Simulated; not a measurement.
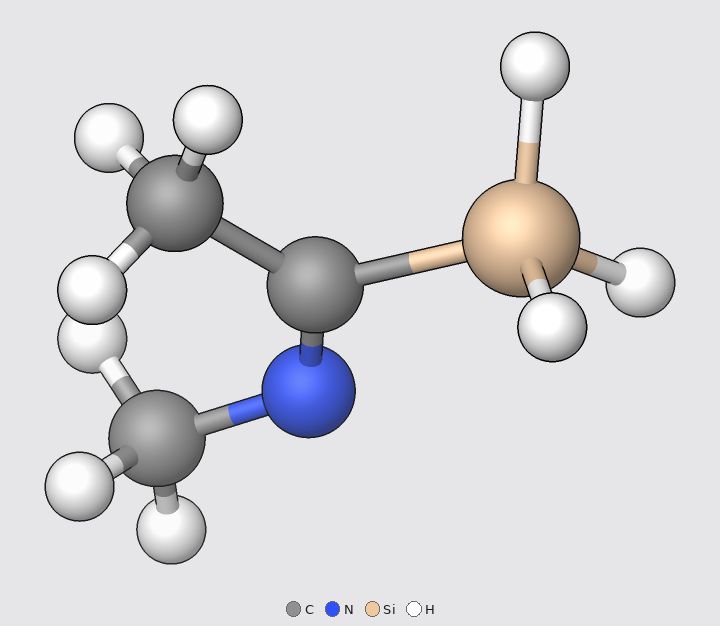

The geometry was computed by an optimisation with PBE-D4/def2-SVP. No frequency run is at hand to confirm it as a minimum.

Draw it as a skeletal formula.

SMILES: C/N=C(\C)[SiH3]

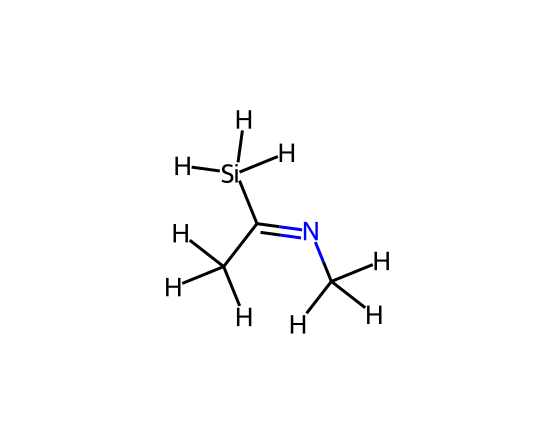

The calculation behind this (14 atoms in its input) took 9.5 s (wall time) on 4 threads of Arm Neoverse V1. The host was shared, and the program was a development build.
